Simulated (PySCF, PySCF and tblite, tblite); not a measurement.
**C₅H₈BNO: a scan of pyramidal angle**

How do energy and shieldings of C₅H₈BNO (`C#C[BH2-][O+](C)CC#N`) change along pyramidal angle?

Computed with tblite 0.8.0 (tight binding) and PySCF 2.14.0 (DFT, with response routines of our own); each step states its level. Atoms count from 0 throughout.

## 1. The starting structure

16 atoms, charge 0, multiplicity 1; geometry from: force field or distance geometry start.

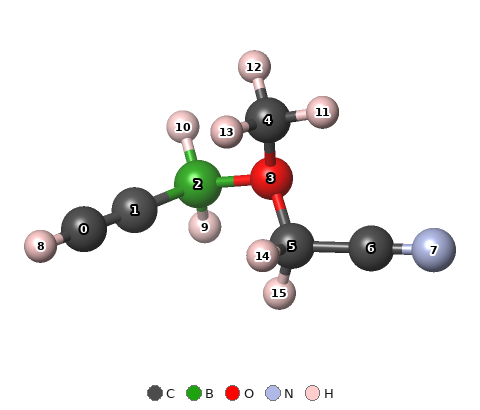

The starting geometry (carbon dark grey, boron green, oxygen red, nitrogen light blue, hydrogen pink), atoms numbered.

## 2. GFN2-xTB relaxation, start minimum

Job settings and geometry (Å):

```
{"job": {"xc": "GFN2-xTB", "basis": "xTB", "kind": "relax"}, "charge": 0, "multiplicity": 1}
C      2.833600     0.692000     0.113400
C      1.926500    -0.016800    -0.270800
B      0.783800    -0.949800    -0.742400
O     -0.583000    -0.543100    -0.216200
C     -0.618400    -0.719100     1.216800
C     -0.910300     0.797700    -0.562100
C     -2.359200     1.006700    -0.512100
N     -3.498900     1.169800    -0.463600
H      3.614200     1.320900     0.445400
H      0.745800    -0.932400    -1.934000
H      1.023900    -2.072000    -0.435000
H     -1.640700    -0.510700     1.601200
H     -0.409400    -1.772600     1.498800
H      0.105500    -0.052600     1.739500
H     -0.412600     1.554800     0.104600
H     -0.608500     1.036300    -1.594900
```

Started as:

```sh
$ OMP_NUM_THREADS=1 python ens_run.py task.json out
```

One launch serves the whole session.

What it wrote:

```text
step      E/eV     max force
  0    -622.10424    2.073
  1    -622.16291    3.667
  2    -622.30919    0.950
  3    -622.32602    1.362
  4    -622.35893    0.593
  5    -622.37212    0.277
  6    -622.37785    0.192
  7    -622.38017    0.174
  8    -622.38361    0.146
  9    -622.38551    0.118
 10    -622.38675    0.076
 11    -622.38749    0.076
 12    -622.38829    0.086
 13    -622.38920    0.103
 14    -622.39028    0.099
 15    -622.39150    0.078
 16    -622.39269    0.099
 17    -622.39359    0.075
 18    -622.39409    0.050
 19    -622.39441    0.041
 20    -622.39479    0.060
 21    -622.39543    0.090
 22    -622.39635    0.095
 23    -622.39732    0.086
 24    -622.39812    0.081
 25    -622.39888    0.076
 26    -622.39982    0.113
 27    -622.40098    0.123
 28    -622.40230    0.105
 29    -622.40375    0.084
 30    -622.40538    0.096
 31    -622.40706    0.105
 32    -622.40841    0.080
 33    -622.40944    0.075
 34    -622.41036    0.076
 35    -622.41122    0.077
 36    -622.41212    0.080
 37    -622.41311    0.144
 38    -622.41415    0.080
 39    -622.41526    0.163
 40    -622.41661    0.095
 41    -622.41789    0.069
 42    -622.41880    0.092
 43    -622.41941    0.061
 44    -622.41991    0.146
 45    -622.42041    0.066
 46    -622.42111    0.059
 47    -622.42145    0.070
 48    -622.42173    0.067
 49    -622.42196    0.041
 50    -622.42220    0.041
 51    -622.42241    0.063
 52    -622.42257    0.064
 53    -622.42270    0.055
 54    -622.42281    0.026
 55    -622.42290    0.037
 56    -622.42297    0.047
 57    -622.42304    0.039
 58    -622.42310    0.023
 59    -622.42315    0.019
 60    -622.42320    0.019
 61    -622.42326    0.020
 62    -622.42334    0.023
 63    -622.42340    0.021
 64    -622.42344    0.034
 65    -622.42346    0.029
 66    -622.42348    0.011
 67    -622.42350    0.014
 68    -622.42351    0.019
 69    -622.42352    0.014
 70    -622.42354    0.009
 71    -622.42355    0.011
 72    -622.42357    0.016
 73    -622.42359    0.022
 74    -622.42361    0.019
 75    -622.42363    0.011
 76    -622.42364    0.012
 77    -622.42366    0.018
 78    -622.42367    0.024
 79    -622.42369    0.017
 80    -622.42371    0.011
 81    -622.42372    0.009
 82    -622.42373    0.011
 83    -622.42374    0.017
 84    -622.42376    0.012
 85    -622.42377    0.009
 86    -622.42378    0.006
 87    -622.42378    0.008
 88    -622.42379    0.009
 89    -622.42380    0.009
 90    -622.42381    0.008
 91    -622.42382    0.006
 92    -622.42382    0.007
 93    -622.42383    0.007
 94    -622.42383    0.005
 95    -622.42383    0.003
```

Relaxing gained 0.320 eV and moved the atoms by 0.27 Å on average (rms).

## 3. Relaxed scan, pyramidal angle

Job settings and geometry (Å):

```
{"job": {"xc": "GFN2-xTB", "basis": "xTB", "coordinate": [["t", [5, 2, 4, 3], 0.3333333333333333], ["t", [2, 4, 5, 3], 0.3333333333333333], ["t", [4, 5, 2, 3], 0.3333333333333333]], "kind": "drive"}, "charge": 0, "multiplicity": 1}
C      2.640037     0.818363     0.254789
C      1.921696    -0.015387    -0.229769
B      0.932610    -1.044111    -0.826168
O     -0.591328    -0.589330    -0.235229
C     -0.659726    -0.727142     1.176093
C     -0.893041     0.728927    -0.668717
C     -2.234876     1.131900    -0.304869
N     -3.292189     1.446094    -0.007593
H      3.299136     1.528706     0.666475
H      0.799034    -0.963312    -2.004237
H      1.062433    -2.147975    -0.413799
H     -1.655923    -0.451656     1.530698
H     -0.466647    -1.773881     1.399857
H      0.098663    -0.109119     1.667132
H     -0.166438     1.448106    -0.255851
H     -0.801042     0.728761    -1.760223
```

What it wrote:

```text
point  coordinate     E/eV
  0     32.700     -622.42381
  1     39.500     -622.35586
```

## 4. Relaxed scan, pyramidal angle

job is that of step 3.

What it wrote:

```text
point  coordinate     E/eV
  0     24.200     -622.37112
  1     12.600     -622.25317
  2      0.200     -622.19132
  3    -12.400     -622.26467
  4    -23.700     -622.34557
  5    -32.200     -622.36309
  6    -39.200     -622.27103
```

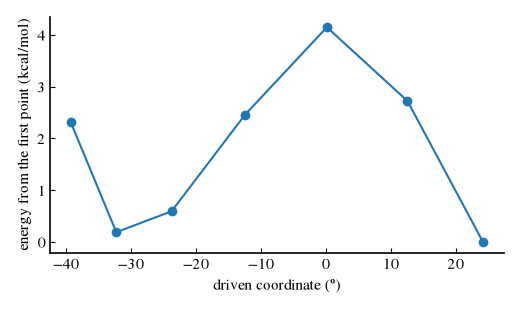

Energy along the scan.

## 5. Shieldings, coordinate held at -39.2: PBE0/pcSseg-1

Job settings and geometry (Å):

```
{"job": {"kind": "nmr", "xc": "PBE0", "basis": "pcSseg-1", "every": 1, "pop": false}, "charge": 0, "multiplicity": 1}
C      2.830396     0.754637    -1.139482
C      1.957841    -0.010195    -0.823240
B      0.803653    -0.951711    -0.427610
O     -0.021462    -0.053362     0.860299
C     -1.098781    -0.881255     1.284703
C     -0.530738     1.106203     0.206047
C     -1.554495     0.866991    -0.792302
N     -2.406383     0.744102    -1.543544
H      3.612165     1.402144    -1.418299
H     -0.031395    -1.080384    -1.264008
H      1.143332    -1.942238     0.125052
H     -1.707237    -1.220450     0.444950
H     -0.660359    -1.745323     1.780047
H     -1.725103    -0.334437     1.996589
H     -0.952359     1.788457     0.962365
H      0.331476     1.581385    -0.280559
```

What it wrote:

```text
coarse grid: 13624 points
cycle   1  E = -349.4341734865  dE =  1.010e+00  |g| = 5.944e-01  |ddm| = 3.526e+00
cycle   2  E = -349.2642608342  dE =  1.699e-01  |g| = 1.068e+00  |ddm| = 1.414e+00
cycle   3  E = -349.5139004137  dE = -2.496e-01  |g| = 2.034e-01  |ddm| = 8.640e-01
cycle   4  E = -349.5225049722  dE = -8.605e-03  |g| = 5.695e-02  |ddm| = 1.850e-01
cycle   5  E = -349.5229786998  dE = -4.737e-04  |g| = 3.223e-02  |ddm| = 5.760e-02
cycle   6  E = -349.5232007469  dE = -2.220e-04  |g| = 7.841e-03  |ddm| = 2.583e-02
cycle   7  E = -349.5232153396  dE = -1.459e-05  |g| = 3.049e-03  |ddm| = 7.157e-03
cycle   8  E = -349.5232172365  dE = -1.897e-06  |g| = 5.516e-04  |ddm| = 2.146e-03
final grid: 132424 points
cycle   9  E = -349.5822415534  dE = -3.815e-05  |g| = 1.328e-02  |ddm| = 3.841e-02
cycle  10  E = -349.5822024492  dE =  3.910e-05  |g| = 2.034e-02  |ddm| = 1.977e-02
cycle  11  E = -349.5822739512  dE = -7.150e-05  |g| = 1.890e-03  |ddm| = 1.201e-02
cycle  12  E = -349.5822747479  dE = -7.967e-07  |g| = 5.458e-04  |ddm| = 1.906e-03
cycle  13  E = -349.5822747976  dE = -4.966e-08  |g| = 2.702e-04  |ddm| = 4.933e-04
cycle  14  E = -349.5822748123  dE = -1.475e-08  |g| = 4.320e-05  |ddm| = 1.807e-04
cycle  15  E = -349.5822748127  dE = -3.876e-10  |g| = 1.856e-05  |ddm| = 4.469e-05
converged SCF energy = -349.5822748127

GIAO shielding tensors (ppm)
atom      isotropic    diamagn.    paramagn.     s11        s22        s33       span
  0 C       83.996     261.809    -177.813     13.608     24.450    213.932    200.324
  1 C       87.950     258.550    -170.599    -16.804    -13.289    293.945    310.749
  2 B       92.160     192.527    -100.367     62.122     69.838    144.520     82.398
  3 O      312.857     396.280     -83.423    288.312    316.662    333.597     45.285
  4 C      121.954     246.655    -124.701     91.315     92.913    181.633     90.318
  5 C      123.951     245.472    -121.521     95.436    103.042    173.376     77.941
  6 C       69.646     262.682    -193.036    -44.561    -39.751    293.251    337.813
  7 N      -59.896     338.472    -398.368   -254.563   -199.587    274.462    529.025
  8 H       29.260      33.663      -4.403     24.941     25.187     37.652     12.710
  9 H       27.680      31.974      -4.294     24.917     26.637     31.487      6.569
 10 H       27.966      30.517      -2.551     24.655     27.643     31.600      6.946
 11 H       27.547      30.137      -2.590     24.490     26.250     31.899      7.409
 12 H       27.661      28.856      -1.195     23.651     25.582     33.751     10.099
 13 H       28.373      28.455      -0.082     24.843     25.068     35.206     10.363
 14 H       27.551      27.595      -0.044     22.729     26.842     33.081     10.352
 15 H       25.325      28.526      -3.201     20.676     25.676     29.623      8.947
```

Wall time 36 s (1 thread of Arm Neoverse N1, shared host); peak memory 0.72 GiB.

Key values: HOMO -7.40 eV, LUMO -0.81 eV; dipole 4.41 D.

## 6. Shieldings, coordinate held at 0.2: PBE0/pcSseg-1

Job settings and geometry (Å):

```
{"job": {"kind": "nmr", "xc": "PBE0", "basis": "pcSseg-1", "every": 1, "pop": false}, "charge": 0, "multiplicity": 1}
C      3.071312     0.651968    -0.382276
C      2.138250    -0.089850    -0.540222
B      0.909793    -0.998081    -0.748202
O     -0.315660    -0.230425     0.175466
C     -0.874038    -0.717917     1.372857
C     -0.825216     1.002669    -0.274879
C     -2.204786     0.893816    -0.717837
N     -3.292374     0.776535    -1.046552
H      3.914060     1.266038    -0.235531
H      0.465723    -0.970532    -1.848557
H      0.987987    -2.067415    -0.245927
H     -1.957626    -0.851975     1.279489
H     -0.402991    -1.678147     1.568392
H     -0.661531    -0.032026     2.202200
H     -0.762190     1.765247     0.519173
H     -0.192456     1.310440    -1.113877
```

What it wrote:

```text
coarse grid: 13624 points
cycle   1  E = -349.4377931817  dE =  1.010e+00  |g| = 6.015e-01  |ddm| = 3.520e+00
cycle   2  E = -349.2643411691  dE =  1.735e-01  |g| = 1.083e+00  |ddm| = 1.401e+00
cycle   3  E = -349.5199421144  dE = -2.556e-01  |g| = 2.026e-01  |ddm| = 8.578e-01
cycle   4  E = -349.5285185128  dE = -8.576e-03  |g| = 5.491e-02  |ddm| = 1.779e-01
cycle   5  E = -349.5289604059  dE = -4.419e-04  |g| = 2.909e-02  |ddm| = 5.289e-02
cycle   6  E = -349.5291270162  dE = -1.666e-04  |g| = 7.871e-03  |ddm| = 2.337e-02
cycle   7  E = -349.5291417460  dE = -1.473e-05  |g| = 2.882e-03  |ddm| = 7.018e-03
cycle   8  E = -349.5291435757  dE = -1.830e-06  |g| = 4.880e-04  |ddm| = 2.130e-03
final grid: 132424 points
cycle   9  E = -349.5876171189  dE = -3.723e-05  |g| = 1.142e-02  |ddm| = 3.263e-02
cycle  10  E = -349.5875976631  dE =  1.946e-05  |g| = 1.597e-02  |ddm| = 1.576e-02
cycle  11  E = -349.5876412007  dE = -4.354e-05  |g| = 1.706e-03  |ddm| = 8.978e-03
cycle  12  E = -349.5876418459  dE = -6.451e-07  |g| = 4.429e-04  |ddm| = 1.577e-03
cycle  13  E = -349.5876418793  dE = -3.347e-08  |g| = 2.182e-04  |ddm| = 3.993e-04
cycle  14  E = -349.5876418888  dE = -9.481e-09  |g| = 4.231e-05  |ddm| = 1.481e-04
cycle  15  E = -349.5876418892  dE = -4.243e-10  |g| = 1.168e-05  |ddm| = 3.857e-05
converged SCF energy = -349.5876418892

GIAO shielding tensors (ppm)
atom      isotropic    diamagn.    paramagn.     s11        s22        s33       span
  0 C       85.746     262.161    -176.415     16.841     24.755    215.641    198.800
  1 C       88.834     258.190    -169.356    -15.437    -13.198    295.139    310.576
  2 B       93.191     191.028     -97.837     54.817     79.189    145.567     90.750
  3 O      320.907     403.537     -82.630    269.518    318.903    374.301    104.784
  4 C      123.765     246.166    -122.401     83.695    101.940    185.660    101.965
  5 C      126.729     244.332    -117.603     98.378    107.088    174.723     76.345
  6 C       68.930     261.405    -192.474    -45.866    -41.360    294.017    339.884
  7 N      -54.102     338.590    -392.692   -239.232   -203.402    280.328    519.560
  8 H       29.371      33.814      -4.443     25.153     25.298     37.662     12.509
  9 H       27.864      30.457      -2.592     24.317     27.319     31.956      7.639
 10 H       28.110      30.525      -2.415     24.832     27.492     32.005      7.173
 11 H       27.513      29.569      -2.056     23.571     25.934     33.035      9.464
 12 H       27.577      29.646      -2.069     23.427     26.032     33.271      9.844
 13 H       28.115      29.636      -1.521     24.361     25.490     34.495     10.135
 14 H       27.672      28.377      -0.706     23.195     27.444     32.375      9.180
 15 H       26.589      28.286      -1.696     21.273     28.034     30.461      9.188
```

It took 34 s on 1 thread of Arm Neoverse N1, shared host; peak memory 0.81 GiB.

Key values: HOMO -7.28 eV, LUMO -0.79 eV; dipole 4.11 D.

## 7. Shieldings, coordinate held at 39.5: PBE0/pcSseg-1

Job settings and geometry (Å):

```
{"job": {"kind": "nmr", "xc": "PBE0", "basis": "pcSseg-1", "every": 1, "pop": false}, "charge": 0, "multiplicity": 1}
C      2.565568     0.854790     0.293954
C      1.856850     0.017131    -0.199467
B      0.927302    -1.042624    -0.827387
O     -0.689407    -0.671939    -0.276739
C     -0.640140    -0.733782     1.147432
C     -0.892292     0.681432    -0.681838
C     -2.196289     1.172753    -0.288308
N     -3.224652     1.553277     0.032494
H      3.209370     1.572194     0.717162
H      0.820693    -0.959515    -2.006711
H      1.090910    -2.141130    -0.417190
H     -1.591345    -0.393847     1.566165
H     -0.478580    -1.776289     1.414349
H      0.182538    -0.130167     1.538309
H     -0.106563     1.331531    -0.267555
H     -0.821769     0.701671    -1.775049
```

What it wrote:

```text
coarse grid: 13624 points
cycle   1  E = -349.4401208419  dE =  1.018e+00  |g| = 5.875e-01  |ddm| = 3.561e+00
cycle   2  E = -349.2715181665  dE =  1.686e-01  |g| = 1.062e+00  |ddm| = 1.438e+00
cycle   3  E = -349.5180346294  dE = -2.465e-01  |g| = 1.967e-01  |ddm| = 9.069e-01
cycle   4  E = -349.5260411241  dE = -8.006e-03  |g| = 5.436e-02  |ddm| = 1.739e-01
cycle   5  E = -349.5265008363  dE = -4.597e-04  |g| = 2.796e-02  |ddm| = 5.351e-02
cycle   6  E = -349.5266557803  dE = -1.549e-04  |g| = 8.272e-03  |ddm| = 2.312e-02
cycle   7  E = -349.5266724295  dE = -1.665e-05  |g| = 2.852e-03  |ddm| = 7.429e-03
cycle   8  E = -349.5266741282  dE = -1.699e-06  |g| = 5.659e-04  |ddm| = 2.145e-03
final grid: 132424 points
cycle   9  E = -349.5859976862  dE = -3.811e-05  |g| = 1.357e-02  |ddm| = 3.879e-02
cycle  10  E = -349.5859557559  dE =  4.193e-05  |g| = 2.092e-02  |ddm| = 1.964e-02
cycle  11  E = -349.5860312731  dE = -7.552e-05  |g| = 1.972e-03  |ddm| = 1.176e-02
cycle  12  E = -349.5860321036  dE = -8.305e-07  |g| = 6.726e-04  |ddm| = 1.810e-03
cycle  13  E = -349.5860321911  dE = -8.746e-08  |g| = 2.294e-04  |ddm| = 5.805e-04
cycle  14  E = -349.5860322015  dE = -1.044e-08  |g| = 4.793e-05  |ddm| = 1.762e-04
cycle  15  E = -349.5860322020  dE = -5.033e-10  |g| = 1.974e-05  |ddm| = 5.011e-05
converged SCF energy = -349.5860322020

GIAO shielding tensors (ppm)
atom      isotropic    diamagn.    paramagn.     s11        s22        s33       span
  0 C       80.907     260.312    -179.405      7.871     23.849    211.002    203.131
  1 C       88.908     260.743    -171.836    -14.287    -10.113    291.123    305.409
  2 B       93.694     188.934     -95.239     60.355     75.448    145.280     84.925
  3 O      315.762     398.256     -82.494    288.933    309.045    349.309     60.375
  4 C      122.827     249.939    -127.112     90.207     97.041    181.232     91.024
  5 C      124.274     248.865    -124.591     96.701    102.886    173.236     76.536
  6 C       67.855     260.122    -192.266    -46.952    -43.777    294.295    341.247
  7 N      -53.269     339.077    -392.346   -239.987   -197.592    277.770    517.757
  8 H       29.142      33.256      -4.114     24.961     25.144     37.323     12.362
  9 H       28.060      29.290      -1.229     24.342     27.583     32.256      7.914
 10 H       27.951      29.536      -1.585     24.363     27.475     32.014      7.651
 11 H       27.763      30.750      -2.987     23.431     26.931     32.928      9.497
 12 H       27.905      29.785      -1.880     24.375     25.000     34.340      9.965
 13 H       27.198      31.643      -4.445     22.503     28.468     30.624      8.122
 14 H       26.338      30.614      -4.276     20.371     27.591     31.052     10.681
 15 H       27.256      27.904      -0.648     22.012     27.228     32.528     10.515
```

Wall time 35 s (1 thread of Arm Neoverse N1, shared host); peak memory 0.87 GiB.

Key values: HOMO -7.63 eV, LUMO -0.90 eV; dipole 1.61 D.

## 8. Shieldings, coordinate held at -23.7: PBE0/pcSseg-1

Job settings and geometry (Å):

```
{"job": {"kind": "nmr", "xc": "PBE0", "basis": "pcSseg-1", "every": 1, "pop": false}, "charge": 0, "multiplicity": 1}
C      2.836372     0.798500    -1.059878
C      1.986592    -0.007842    -0.788224
B      0.873814    -1.023261    -0.449017
O     -0.135023    -0.155812     0.601424
C     -1.122600    -0.889924     1.295616
C     -0.562836     1.100100     0.110260
C     -1.683132     1.014124    -0.807558
N     -2.586532     0.935966    -1.502026
H      3.600473     1.481752    -1.299149
H      0.188796    -1.319776    -1.377483
H      1.231039    -1.926652     0.231296
H     -1.941256    -1.199320     0.637460
H     -0.631509    -1.774713     1.694956
H     -1.523030    -0.287199     2.116451
H     -0.846401     1.750743     0.951432
H      0.307469     1.519058    -0.414011
```

What it wrote:

```text
coarse grid: 13624 points
cycle   1  E = -349.4406594098  dE =  1.029e+00  |g| = 5.959e-01  |ddm| = 3.519e+00
cycle   2  E = -349.2697822665  dE =  1.709e-01  |g| = 1.071e+00  |ddm| = 1.400e+00
cycle   3  E = -349.5220481215  dE = -2.523e-01  |g| = 2.016e-01  |ddm| = 8.554e-01
cycle   4  E = -349.5305186056  dE = -8.470e-03  |g| = 5.616e-02  |ddm| = 1.795e-01
cycle   5  E = -349.5309821410  dE = -4.635e-04  |g| = 3.098e-02  |ddm| = 5.608e-02
cycle   6  E = -349.5311815691  dE = -1.994e-04  |g| = 7.982e-03  |ddm| = 2.501e-02
cycle   7  E = -349.5311967919  dE = -1.522e-05  |g| = 2.901e-03  |ddm| = 7.120e-03
cycle   8  E = -349.5311985320  dE = -1.740e-06  |g| = 5.198e-04  |ddm| = 2.045e-03
final grid: 132424 points
cycle   9  E = -349.5901848525  dE = -3.455e-05  |g| = 1.253e-02  |ddm| = 3.081e-02
cycle  10  E = -349.5901581706  dE =  2.668e-05  |g| = 1.802e-02  |ddm| = 1.749e-02
cycle  11  E = -349.5902133838  dE = -5.521e-05  |g| = 1.763e-03  |ddm| = 1.042e-02
cycle  12  E = -349.5902141000  dE = -7.162e-07  |g| = 3.976e-04  |ddm| = 1.754e-03
cycle  13  E = -349.5902141233  dE = -2.332e-08  |g| = 2.346e-04  |ddm| = 3.824e-04
cycle  14  E = -349.5902141344  dE = -1.116e-08  |g| = 4.137e-05  |ddm| = 1.536e-04
cycle  15  E = -349.5902141348  dE = -3.727e-10  |g| = 1.483e-05  |ddm| = 3.817e-05
converged SCF energy = -349.5902141348

GIAO shielding tensors (ppm)
atom      isotropic    diamagn.    paramagn.     s11        s22        s33       span
  0 C       84.462     261.551    -177.089     12.648     24.949    215.788    203.140
  1 C       87.481     258.814    -171.333    -16.977    -13.916    293.335    310.313
  2 B       99.774     191.310     -91.536     71.945     81.071    146.304     74.359
  3 O      314.974     400.202     -85.229    273.824    326.308    344.789     70.965
  4 C      124.266     245.793    -121.527     89.092     98.667    185.040     95.948
  5 C      128.186     245.341    -117.154    102.336    107.707    174.516     72.180
  6 C       70.089     262.583    -192.494    -43.142    -39.754    293.162    336.304
  7 N      -56.319     338.903    -395.222   -247.042   -203.561    281.646    528.688
  8 H       29.327      33.623      -4.297     24.961     25.183     37.837     12.876
  9 H       28.093      31.199      -3.106     24.955     27.575     31.749      6.794
 10 H       28.277      30.559      -2.282     24.687     28.135     32.007      7.320
 11 H       27.612      29.648      -2.036     24.160     25.865     32.812      8.652
 12 H       27.620      29.015      -1.396     23.328     25.885     33.646     10.317
 13 H       28.328      28.613      -0.285     24.685     25.105     35.195     10.510
 14 H       27.774      27.995      -0.221     23.131     26.937     33.255     10.124
 15 H       25.068      28.538      -3.470     19.434     25.612     30.159     10.724
```

It took 36 s on 1 thread of Arm Neoverse N1, shared host; peak memory 0.8 GiB.

In short: HOMO -7.32 eV, LUMO -0.75 eV; dipole 4.70 D.

(Part 1 of 4 ends here.)
